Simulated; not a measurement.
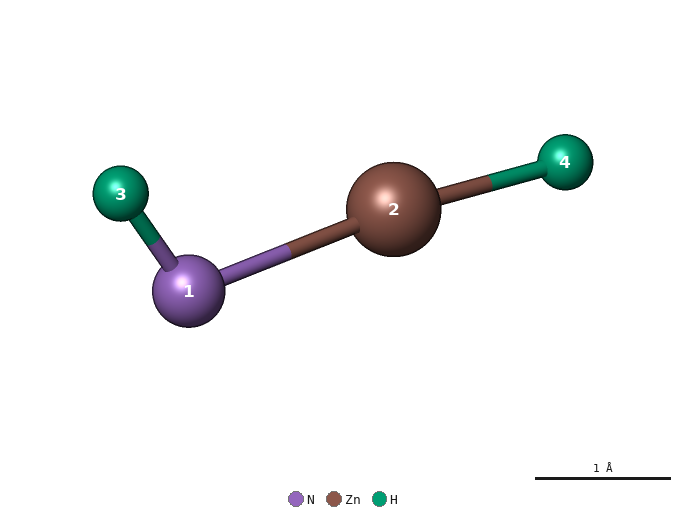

The species is neutral and a spin doublet. Computed geometry: PBE0-D4/def2-TZVP optimisation. No frequency run is at hand to confirm it as a minimum.

Give the bond lengths.

```
  bond  length (Å)
N1–Zn2       1.855
 N1–H3       1.025
Zn2–H4       1.528
```

Timing: the PBE0-D4/def2-TZVP run behind this (4 atoms in its input) took 16 s of wall time on 2 threads of Arm Neoverse V1. The host was shared, so the time is rough. The program was a development build.
